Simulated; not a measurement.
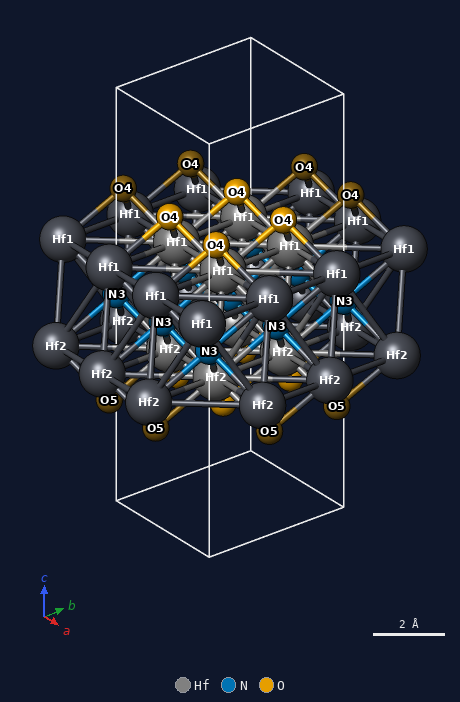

**Figure 1.** The input geometry (ball-and-stick view of the 2 × 2 repeat of the cell, with the vacuum cut short, seen slightly off an axis; neighbours outside the cell are drawn fainter; atoms are numbered from 1 in the order of the input). An atom can appear more than once, as a periodic image.

Hf2NO2: geometry relaxation (part 1 of 3)

The run: geometry relaxation of Hf2NO2 (slab, 5 atoms in the cell). Method and program: DFT PBE+D3(BJ), scalar-relativistic, plane waves, PAW, no spin polarisation.

It belongs to a series of runs on one base structure; here: sheet relaxed with its cell in the plane. Figures and captions count atoms from 1; the log counts them from 0 in places.

**Output**
```
Engine: dft, aarch64-unknown-linux-gnu
Pseudopotentials: kind: paw
Pseudopotential: Hf, paw, valence charge 26, recommended cutoff 420 eV (normal), Hf.paw
Pseudopotential: N, paw, valence charge 5, recommended cutoff 420 eV (normal), N.paw
Pseudopotential: O, paw, valence charge 6, recommended cutoff 420 eV (normal), O.paw
Functional definition: PBE
  parameter kappa = 0.804
  parameter beta = 0.06672455060314922
  exchange = pbe_x(kappa = kappa, mu = beta*pi^2/3)
  correlation = pbe_c(beta = beta)
Crystal: 5 atoms, lattice volume = 229.588 Å³
Basis set: ecut = 600 eV, 7745 PW (Γ), exchange–correlation on 54×54×432 points (8 copies of the dense FFT grid, shifted against one another)
Bands: 42, of which v1, the nominal top of the filled ones, is band 35 counted from 1 (34 counted from 0)
Symmetry: 6 space group operations
k-points: 19 of 144 (time reversal used)
Non-local potential: Hf, projectors of the file, l = 0: 3, l = 1: 2, l = 2: 2, l = 3: 3
Non-local potential: N, projectors of the file, l = 0: 2, l = 1: 2, l = 2: 1
Non-local potential: O, projectors of the file, l = 0: 2, l = 1: 2, l = 2: 1
PAW form: soft (Blöchl's): semilocal exchange-correlation on the pseudo side does not see the compensation charge
PAW one-centre angular grid: Hf, 590 points (default); XC on 64 Gauss nodes
PAW one-centre angular grid: N, 110 points (default); XC on 64 Gauss nodes
PAW one-centre angular grid: O, 110 points (default); XC on 64 Gauss nodes
Initial density: superposition of atomic densities (neutral atoms: chi_scale 0, normalization atom), corrected by the library's trained network
Initial wavefunctions: pseudopotential atomic-orbital guess
Functional: x = pbe(κ = 0.804, μ = 0.2195149727645171), c = pbe(β = 0.06672455060314922)
SCF iter   1: F=—  HF=-32968.936264 eV  |F-HF|=—  |Δ(HF+E_count)|=         —  Δρ=2.40e-3  dr2=1.39e-2  ethr=1.77e-3  p=0.000 e·Å  D=1.57e-13 V/Å  ΔV_dip=-0.00 eV  dr2_dipole=3.37e-9  V_vac-E_F(+/−)=7.09/7.09 eV  ⟨swp⟩=8.4  Hψ=3566  notcnv=0  defer=7
efield: sawtooth ramp at fractional position 0.9800 (placed from the atoms, in the widest stretch of the axis that holds none; the zero of the levels goes with the place), width 0.0400; the density the first Hamiltonian is built on has a dipole p = 0.000 e·Å; the dipole correction subtracts the counter field D = 1.57e-13 V/Å, which shifts the + side's vacuum level by -0.00 eV against the − side's; the planar-averaged density in the ramp window peaks in size at 1.3e-6 e/Å³
preconditioner: auto → LDOS  [insulator: Δε(μ)=0.160 eV  Ē_g=17.471 eV  σ=0.050 eV  W_gap=0.75  n_scr=16 (ndim 8)  ℏωp=19.8 eV  f_vac=0.704  D(μ)=1.51/eV (n_scr^D=8)  ε∞_Penn≈2.3  β→1.0]
SCF iter   2: F=—  HF=-32968.940385 eV  |F-HF|=—  |Δ(HF+E_count)|=   4.12e-3  Δρ=1.60e-3  dr2=4.74e-3  ethr=2.02e-5  p=0.000 e·Å  D=1.94e-5 V/Å  ΔV_dip=-0.00 eV  dr2_dipole=8.08e-9  V_vac-E_F(+/−)=6.87/6.87 eV  ⟨swp⟩=2.6  Hψ=1747  notcnv=0  defer=37
SCF iter   3: F=—  HF=-32968.939810 eV  |F-HF|=—  |Δ(HF+E_count)|=   5.75e-4  Δρ=2.74e-4  dr2=1.39e-4  ethr=6.88e-6  p=0.000 e·Å  D=4.08e-6 V/Å  ΔV_dip=-0.00 eV  dr2_dipole=2.55e-10  V_vac-E_F(+/−)=6.90/6.90 eV  ⟨swp⟩=2.0  Hψ=1369  notcnv=0  defer=37
SCF iter   4: F=—  HF=-32968.939834 eV  |F-HF|=—  |Δ(HF+E_count)|=   2.42e-5  Δρ=7.36e-5  dr2=1.24e-5  ethr=2.01e-7  p=0.000 e·Å  D=1.63e-7 V/Å  ΔV_dip=-0.00 eV  dr2_dipole=6.20e-12  V_vac-E_F(+/−)=6.89/6.89 eV  ⟨swp⟩=3.1  Hψ=1793  notcnv=0  defer=37
SCF iter   5: F=—  HF=-32968.939960 eV  |F-HF|=—  |Δ(HF+E_count)|=   1.26e-4  Δρ=2.98e-5  dr2=1.24e-6  ethr=1.79e-8  p=0.000 e·Å  D=2.06e-7 V/Å  ΔV_dip=-0.00 eV  dr2_dipole=3.28e-12  V_vac-E_F(+/−)=6.89/6.89 eV  ⟨swp⟩=2.1  Hψ=1406  notcnv=0  defer=37
SCF iter   6: F=—  HF=-32968.939962 eV  |F-HF|=—  |Δ(HF+E_count)|=   1.70e-6  Δρ=1.28e-5  dr2=2.80e-7  ethr=1.79e-9  p=-0.000 e·Å  D=-1.21e-7 V/Å  ΔV_dip=0.00 eV  dr2_dipole=2.82e-12  V_vac-E_F(+/−)=6.89/6.89 eV  ⟨swp⟩=2.4  Hψ=1386  notcnv=0  defer=37
SCF iter   7: F=-32968.939962 eV  HF=-32968.939962 eV  |F-HF|=4.58e-8  |Δ(HF+E_count)|=   1.27e-9  Δρ=2.48e-6  dr2=6.73e-9  ethr=1.45e-10  p=-0.000 e·Å  D=-2.11e-7 V/Å  ΔV_dip=0.00 eV  dr2_dipole=5.35e-12  V_vac-E_F(+/−)=6.89/6.89 eV  ⟨swp⟩=13.0  Hψ=4416  notcnv=0
SCF 1 converged in 7 iterations: F = -32968.939962 eV  dr2 = 6.73e-9
  greatest PAW one-centre occupation: 0.999 electrons in one spin orbital (limit 2), on the Hf atom at site 0 (counted from 0), in its partial waves of l = 0
relax step   1: F+E_penalty+E_count = -32968.93996192 eV  Δ(F+E_penalty+E_count) = +0.000e0 eV  max|allowed force component| = 4.022e0 eV/Å  Δτ_max = 0.0000 Å  P = -5.193 GPa  Ω = 229.588 Å³  fix = [c, alpha, beta]  reactions: c -6.787 GPa  (7 SCF iters, dr2 threshold 1.00e-7 eV, accepted)
Crystal: 5 atoms, lattice volume = 226.000 Å³
Basis set: ecut = 600 eV, 7529 PW (Γ), exchange–correlation on 54×54×432 points (8 copies of the dense FFT grid, shifted against one another)
Initial density: handed on by an earlier stage of this run
Initial wavefunctions: those handed on with the density
iter 1 solved again at ethr=1.58e-3 eV; its pass at ethr=3.10e-3 eV (dr2=1.09e0 eV) is discarded
SCF iter   1: F=—  HF=-32970.460073 eV  |F-HF|=—  |Δ(HF+E_count)|=         —  Δρ=1.86e-2  dr2=1.10e0  ethr=1.58e-3  p=-0.000 e·Å  D=-2.11e-7 V/Å  ΔV_dip=0.00 eV  dr2_dipole=3.42e-12  V_vac-E_F(+/−)=6.13/6.13 eV  ⟨swp⟩=1.1  Hψ=4831  notcnv=0
efield: sawtooth ramp at fractional position 0.9800 (handed on by an earlier solve), width 0.0400; the density the first Hamiltonian is built on has a dipole p = -0.000 e·Å; the dipole correction subtracts the counter field D = -2.11e-7 V/Å, which shifts the + side's vacuum level by +0.00 eV against the − side's; the planar-averaged density in the ramp window peaks in size at 8.8e-7 e/Å³
preconditioner: auto → LDOS  [metal: Δε(μ)=0.013 eV  Ē_g=17.921 eV  σ=0.050 eV  W_gap=0.14  n_scr=16 (ndim 8)  ℏωp=19.9 eV  f_vac=0.708  D(μ)=5.35/eV (n_scr^D=16)  β→1.0]
SCF iter   2: F=—  HF=-32970.081515 eV  |F-HF|=—  |Δ(HF+E_count)|=   3.79e-1  Δρ=1.04e-2  dr2=1.55e-1  ethr=1.58e-3  p=-0.000 e·Å  D=-4.91e-7 V/Å  ΔV_dip=0.00 eV  dr2_dipole=1.73e-10  V_vac-E_F(+/−)=4.37/4.37 eV  ⟨swp⟩=4.2  Hψ=1823  notcnv=0  defer=7
SCF iter   3: F=—  HF=-32970.084272 eV  |F-HF|=—  |Δ(HF+E_count)|=   2.76e-3  Δρ=2.37e-3  dr2=5.33e-2  ethr=2.25e-4  p=0.000 e·Å  D=3.04e-7 V/Å  ΔV_dip=-0.00 eV  dr2_dipole=7.51e-12  V_vac-E_F(+/−)=4.44/4.44 eV  ⟨swp⟩=3.5  Hψ=1651  notcnv=0  defer=14
SCF iter   4: F=—  HF=-32970.076864 eV  |F-HF|=—  |Δ(HF+E_count)|=   7.41e-3  Δρ=1.54e-3  dr2=1.12e-2  ethr=7.72e-5  p=0.000 e·Å  D=9.15e-9 V/Å  ΔV_dip=-0.00 eV  dr2_dipole=4.34e-13  V_vac-E_F(+/−)=4.27/4.27 eV  ⟨swp⟩=2.5  Hψ=1546  notcnv=0  defer=18
SCF iter   5: F=—  HF=-32970.075133 eV  |F-HF|=—  |Δ(HF+E_count)|=   1.73e-3  Δρ=7.90e-4  dr2=3.01e-3  ethr=1.62e-5  p=-0.000 e·Å  D=-1.51e-7 V/Å  ΔV_dip=0.00 eV  dr2_dipole=3.31e-12  V_vac-E_F(+/−)=4.18/4.18 eV  ⟨swp⟩=2.0  Hψ=1323  notcnv=0  defer=20
SCF iter   6: F=—  HF=-32970.074296 eV  |F-HF|=—  |Δ(HF+E_count)|=   8.37e-4  Δρ=3.49e-4  dr2=6.06e-4  ethr=4.37e-6  p=-0.000 e·Å  D=-9.06e-8 V/Å  ΔV_dip=0.00 eV  dr2_dipole=2.53e-12  V_vac-E_F(+/−)=4.14/4.14 eV  ⟨swp⟩=2.2  Hψ=1351  notcnv=0  defer=20
SCF iter   7: F=—  HF=-32970.074264 eV  |F-HF|=—  |Δ(HF+E_count)|=   3.20e-5  Δρ=1.23e-4  dr2=3.18e-5  ethr=8.79e-7  p=-0.000 e·Å  D=-3.73e-8 V/Å  ΔV_dip=0.00 eV  dr2_dipole=4.48e-13  V_vac-E_F(+/−)=4.14/4.14 eV  ⟨swp⟩=2.2  Hψ=1279  notcnv=0  defer=20
SCF iter   8: F=—  HF=-32970.074413 eV  |F-HF|=—  |Δ(HF+E_count)|=   1.49e-4  Δρ=2.49e-5  dr2=1.13e-6  ethr=4.61e-8  p=-0.000 e·Å  D=-1.14e-8 V/Å  ΔV_dip=0.00 eV  dr2_dipole=8.96e-13  V_vac-E_F(+/−)=4.14/4.14 eV  ⟨swp⟩=2.4  Hψ=1322  notcnv=0  defer=20
iter 9 did not close the SCF: its close was put off until two iterations running show no level that it waits for move by more than its bar (scf_convergence_deferred on its scf_iter line)
SCF iter   9: F=-32970.074416 eV  HF=-32970.074416 eV  |F-HF|=2.08e-7  |Δ(HF+E_count)|=   2.56e-6  Δρ=4.79e-6  dr2=4.51e-8  ethr=7.25e-10  p=0.000 e·Å  D=4.68e-8 V/Å  ΔV_dip=-0.00 eV  dr2_dipole=5.25e-14  V_vac-E_F(+/−)=4.14/4.14 eV  ⟨swp⟩=14.1  Hψ=4492  notcnv=0
iter 10 did not close the SCF: its close was put off until two iterations running show no level that it waits for move by more than its bar (scf_convergence_deferred on its scf_iter line)
SCF iter  10: F=-32970.074416 eV  HF=-32970.074416 eV  |F-HF|=1.55e-8  |Δ(HF+E_count)|=   2.12e-7  Δρ=1.28e-6  dr2=4.40e-9  ethr=6.54e-11  p=0.000 e·Å  D=3.43e-8 V/Å  ΔV_dip=-0.00 eV  dr2_dipole=4.63e-13  V_vac-E_F(+/−)=4.14/4.14 eV  ⟨swp⟩=3.4  Hψ=2830  notcnv=0
SCF iter  11: F=-32970.074416 eV  HF=-32970.074416 eV  |F-HF|=2.93e-9  |Δ(HF+E_count)|=   1.46e-8  Δρ=3.53e-7  dr2=2.81e-10  ethr=6.38e-12  p=0.000 e·Å  D=8.52e-8 V/Å  ΔV_dip=-0.00 eV  dr2_dipole=1.94e-13  V_vac-E_F(+/−)=4.14/4.14 eV  ⟨swp⟩=1.7  Hψ=2156  notcnv=0
SCF 2 converged in 11 iterations: F = -32970.074416 eV  dr2 = 2.81e-10
  greatest PAW one-centre occupation: 0.999 electrons in one spin orbital (limit 2), on the Hf atom at site 1 (counted from 0), in its partial waves of l = 0
relax step   2: F+E_penalty+E_count = -32970.07441591 eV  Δ(F+E_penalty+E_count) = -1.134e0 eV  max|allowed force component| = 1.710e0 eV/Å  Δτ_max = 0.1946 Å  P = -1.502 GPa  Ω = 226.000 Å³  energy of the carried Pulay correction = +1.362e-4 eV  fix = [c, alpha, beta]  reactions: c -3.117 GPa  (11 SCF iters, dr2 threshold 5.00e-7 eV, accepted)
Crystal: 5 atoms, lattice volume = 233.710 Å³
Basis set: ecut = 600 eV, 7889 PW (Γ), exchange–correlation on 54×54×432 points (8 copies of the dense FFT grid, shifted against one another)
iter 1 solved again at ethr=4.47e-4 eV; its pass at ethr=3.10e-3 eV (dr2=3.08e-1 eV) is discarded
SCF iter   1: F=—  HF=-32970.150201 eV  |F-HF|=—  |Δ(HF+E_count)|=         —  Δρ=1.18e-2  dr2=3.09e-1  ethr=4.47e-4  p=0.000 e·Å  D=8.52e-8 V/Å  ΔV_dip=-0.00 eV  dr2_dipole=5.97e-13  V_vac-E_F(+/−)=4.50/4.50 eV  ⟨swp⟩=1.7  Hψ=4767  notcnv=0
efield: sawtooth ramp at fractional position 0.9800 (handed on by an earlier solve), width 0.0400; the density the first Hamiltonian is built on has a dipole p = 0.000 e·Å; the dipole correction subtracts the counter field D = 8.52e-8 V/Å, which shifts the + side's vacuum level by -0.00 eV against the − side's; the planar-averaged density in the ramp window peaks in size at 9.2e-8 e/Å³
preconditioner: auto → LDOS  [insulator: Δε(μ)=0.088 eV  Ē_g=17.921 eV  σ=0.050 eV  W_gap=0.75  n_scr=22 (ndim 8)  ℏωp=19.6 eV  f_vac=0.732  D(μ)=2.32/eV (n_scr^D=10)  ε∞_Penn≈2.2  β→1.0]
SCF iter   2: F=—  HF=-32970.094017 eV  |F-HF|=—  |Δ(HF+E_count)|=   5.62e-2  Δρ=4.98e-3  dr2=4.87e-2  ethr=4.47e-4  p=-0.000 e·Å  D=-9.30e-8 V/Å  ΔV_dip=0.00 eV  dr2_dipole=1.18e-12  V_vac-E_F(+/−)=4.14/4.14 eV  ⟨swp⟩=3.7  Hψ=1930  notcnv=0  defer=13
SCF iter   3: F=—  HF=-32970.074966 eV  |F-HF|=—  |Δ(HF+E_count)|=   1.91e-2  Δρ=7.69e-4  dr2=9.34e-4  ethr=7.06e-5  p=-0.000 e·Å  D=-5.14e-7 V/Å  ΔV_dip=0.00 eV  dr2_dipole=1.84e-12  V_vac-E_F(+/−)=4.34/4.34 eV  ⟨swp⟩=2.3  Hψ=1456  notcnv=0  defer=21
SCF iter   4: F=—  HF=-32970.074882 eV  |F-HF|=—  |Δ(HF+E_count)|=   8.38e-5  Δρ=1.94e-4  dr2=7.63e-5  ethr=1.35e-6  p=-0.000 e·Å  D=-2.01e-7 V/Å  ΔV_dip=0.00 eV  dr2_dipole=5.64e-14  V_vac-E_F(+/−)=4.35/4.35 eV  ⟨swp⟩=3.0  Hψ=1578  notcnv=0  defer=21
SCF iter   5: F=—  HF=-32970.075037 eV  |F-HF|=—  |Δ(HF+E_count)|=   1.55e-4  Δρ=5.93e-5  dr2=5.89e-6  ethr=1.11e-7  p=-0.000 e·Å  D=-1.57e-7 V/Å  ΔV_dip=0.00 eV  dr2_dipole=6.96e-16  V_vac-E_F(+/−)=4.35/4.35 eV  ⟨swp⟩=2.1  Hψ=1297  notcnv=0  defer=21
SCF iter   6: F=—  HF=-32970.075039 eV  |F-HF|=—  |Δ(HF+E_count)|=   2.26e-6  Δρ=2.16e-5  dr2=6.99e-7  ethr=7.25e-10  p=-0.000 e·Å  D=-9.65e-8 V/Å  ΔV_dip=0.00 eV  dr2_dipole=1.13e-14  V_vac-E_F(+/−)=4.36/4.36 eV  ⟨swp⟩=13.6  Hψ=4819  notcnv=0
iter 7 did not close the SCF: its close was put off until two iterations running show no level that it waits for move by more than its bar (scf_convergence_deferred on its scf_iter line)
SCF iter   7: F=-32970.075039 eV  HF=-32970.075039 eV  |F-HF|=2.61e-7  |Δ(HF+E_count)|=   6.16e-8  Δρ=8.11e-6  dr2=1.44e-7  ethr=7.25e-10  p=-0.000 e·Å  D=-8.93e-8 V/Å  ΔV_dip=0.00 eV  dr2_dipole=1.44e-15  V_vac-E_F(+/−)=4.36/4.36 eV  ⟨swp⟩=7.0  Hψ=3782  notcnv=0
SCF iter   8: F=-32970.075039 eV  HF=-32970.075039 eV  |F-HF|=6.10e-8  |Δ(HF+E_count)|=   2.49e-7  Δρ=3.18e-6  dr2=1.74e-8  ethr=2.09e-10  p=-0.000 e·Å  D=-8.50e-8 V/Å  ΔV_dip=0.00 eV  dr2_dipole=2.69e-16  V_vac-E_F(+/−)=4.36/4.36 eV  ⟨swp⟩=4.6  Hψ=3213  notcnv=0
the search or the solves at the SCF's close seem to have found levels that the self-consistency loop had missed (the run counts 1). By its estimate they hold under 1e-12 electrons; where the run keeps them, the occupations were computed again with them
SCF 3 converged in 8 iterations: F = -32970.075039 eV  dr2 = 1.74e-8
relax step   3: F+E_penalty+E_count = -32970.07503915 eV  Δ(F+E_penalty+E_count) = -6.232e-4 eV  max|allowed force component| = 1.012e0 eV/Å  Δτ_max = 0.1951 Å  P = +0.206 GPa  Ω = 233.710 Å³  energy of the carried Pulay correction = -1.522e-4 eV  fix = [c, alpha, beta]  reactions: c +2.867 GPa  (8 SCF iters, dr2 threshold 5.00e-7 eV, accepted)
Crystal: 5 atoms, lattice volume = 224.892 Å³
Basis set: ecut = 600 eV, 7493 PW (Γ), exchange–correlation on 54×54×432 points (8 copies of the dense FFT grid, shifted against one another)
iter 1 solved again at ethr=2.99e-4 eV; its pass at ethr=3.10e-3 eV (dr2=2.06e-1 eV) is discarded
SCF iter   1: F=—  HF=-32970.273287 eV  |F-HF|=—  |Δ(HF+E_count)|=         —  Δρ=8.41e-3  dr2=2.07e-1  ethr=2.99e-4  p=-0.000 e·Å  D=-8.50e-8 V/Å  ΔV_dip=0.00 eV  dr2_dipole=2.11e-14  V_vac-E_F(+/−)=4.34/4.34 eV  ⟨swp⟩=2.0  Hψ=4292  notcnv=0
efield: sawtooth ramp at fractional position 0.9800 (handed on by an earlier solve), width 0.0400; the density the first Hamiltonian is built on has a dipole p = -0.000 e·Å; the dipole correction subtracts the counter field D = -8.50e-8 V/Å, which shifts the + side's vacuum level by +0.00 eV against the − side's; the planar-averaged density in the ramp window peaks in size at 1.7e-7 e/Å³
preconditioner: auto → LDOS  [metal: Δε(μ)=0.033 eV  Ē_g=17.902 eV  σ=0.050 eV  W_gap=0.33  n_scr=16 (ndim 8)  ℏωp=20.0 eV  f_vac=0.716  D(μ)=4.15/eV (n_scr^D=14)  β→1.0]
SCF iter   2: F=—  HF=-32970.228161 eV  |F-HF|=—  |Δ(HF+E_count)|=   4.51e-2  Δρ=3.60e-3  dr2=3.05e-2  ethr=2.99e-4  p=0.000 e·Å  D=6.86e-8 V/Å  ΔV_dip=-0.00 eV  dr2_dipole=5.87e-13  V_vac-E_F(+/−)=4.45/4.45 eV  ⟨swp⟩=3.2  Hψ=1524  notcnv=0
SCF iter   3: F=—  HF=-32970.223881 eV  |F-HF|=—  |Δ(HF+E_count)|=   4.28e-3  Δρ=1.51e-3  dr2=8.78e-3  ethr=4.43e-5  p=0.000 e·Å  D=9.57e-8 V/Å  ΔV_dip=-0.00 eV  dr2_dipole=5.85e-14  V_vac-E_F(+/−)=4.44/4.44 eV  ⟨swp⟩=2.0  Hψ=1444  notcnv=0
SCF iter   4: F=—  HF=-32970.222562 eV  |F-HF|=—  |Δ(HF+E_count)|=   1.32e-3  Δρ=4.11e-4  dr2=1.24e-3  ethr=1.27e-5  p=0.000 e·Å  D=8.58e-8 V/Å  ΔV_dip=-0.00 eV  dr2_dipole=5.48e-13  V_vac-E_F(+/−)=4.49/4.49 eV  ⟨swp⟩=2.2  Hψ=1094  notcnv=0
SCF iter   5: F=—  HF=-32970.222415 eV  |F-HF|=—  |Δ(HF+E_count)|=   1.47e-4  Δρ=2.77e-4  dr2=1.37e-4  ethr=1.80e-6  p=-0.000 e·Å  D=-1.23e-8 V/Å  ΔV_dip=0.00 eV  dr2_dipole=7.54e-13  V_vac-E_F(+/−)=4.52/4.52 eV  ⟨swp⟩=2.2  Hψ=1553  notcnv=0
SCF iter   6: F=—  HF=-32970.222524 eV  |F-HF|=—  |Δ(HF+E_count)|=   1.09e-4  Δρ=6.40e-5  dr2=1.52e-5  ethr=1.98e-7  p=-0.000 e·Å  D=-1.57e-8 V/Å  ΔV_dip=0.00 eV  dr2_dipole=1.86e-15  V_vac-E_F(+/−)=4.53/4.53 eV  ⟨swp⟩=2.0  Hψ=1421  notcnv=0
SCF iter   7: F=—  HF=-32970.222530 eV  |F-HF|=—  |Δ(HF+E_count)|=   5.97e-6  Δρ=1.86e-5  dr2=7.56e-7  ethr=2.21e-8  p=-0.000 e·Å  D=-1.26e-8 V/Å  ΔV_dip=0.00 eV  dr2_dipole=3.99e-13  V_vac-E_F(+/−)=4.53/4.53 eV  ⟨swp⟩=3.5  Hψ=1795  notcnv=0
iter 8 did not close the SCF: its close was put off until two iterations running show no level that it waits for move by more than its bar (scf_convergence_deferred on its scf_iter line)
SCF iter   8: F=-32970.222531 eV  HF=-32970.222531 eV  |F-HF|=1.08e-9  |Δ(HF+E_count)|=   6.22e-7  Δρ=9.30e-6  dr2=2.12e-7  ethr=7.25e-10  p=-0.000 e·Å  D=-1.62e-8 V/Å  ΔV_dip=0.00 eV  dr2_dipole=1.62e-14  V_vac-E_F(+/−)=4.53/4.53 eV  ⟨swp⟩=8.8  Hψ=4016  notcnv=0
iter 9 did not close the SCF: its close was put off until two iterations running show no level that it waits for move by more than its bar (scf_convergence_deferred on its scf_iter line)
SCF iter   9: F=-32970.222531 eV  HF=-32970.222531 eV  |F-HF|=1.19e-7  |Δ(HF+E_count)|=   9.99e-8  Δρ=3.64e-6  dr2=2.54e-8  ethr=3.07e-10  p=-0.000 e·Å  D=-1.50e-8 V/Å  ΔV_dip=0.00 eV  dr2_dipole=8.31e-14  V_vac-E_F(+/−)=4.53/4.53 eV  ⟨swp⟩=3.6  Hψ=3402  notcnv=0
SCF iter  10: F=-32970.222531 eV  HF=-32970.222531 eV  |F-HF|=2.36e-8  |Δ(HF+E_count)|=   1.02e-7  Δρ=1.22e-6  dr2=4.21e-9  ethr=3.68e-11  p=-0.000 e·Å  D=-1.54e-8 V/Å  ΔV_dip=0.00 eV  dr2_dipole=4.60e-14  V_vac-E_F(+/−)=4.53/4.53 eV  ⟨swp⟩=2.4  Hψ=2478  notcnv=0
SCF 4 converged in 10 iterations: F = -32970.222531 eV  dr2 = 4.21e-9
relax step   4: F+E_penalty+E_count = -32970.22253105 eV  Δ(F+E_penalty+E_count) = -1.475e-1 eV  max|allowed force component| = 9.723e-2 eV/Å  Δτ_max = 0.1318 Å  P = -0.025 GPa  Ω = 224.892 Å³  energy of the carried Pulay correction = +1.790e-4 eV  fix = [c, alpha, beta]  reactions: c -0.184 GPa  (10 SCF iters, dr2 threshold 5.00e-7 eV, accepted)
Crystal: 5 atoms, lattice volume = 225.172 Å³
iter 1 solved again at ethr=3.99e-7 eV; its pass at ethr=3.10e-3 eV (dr2=2.76e-4 eV) is discarded
```

Timing: the run behind this (5 atoms in its input) took 47 s of wall time on 4 threads of Arm Neoverse V2, with a peak memory of 0.86 GiB. Launch command: `dft run input.yaml --threads 4 --pin off --max-ram 8847MiB --backend cpu --events-out ev --progress --plain --runs-dir out`. The host was shared, so the time is rough. The program was a development build.
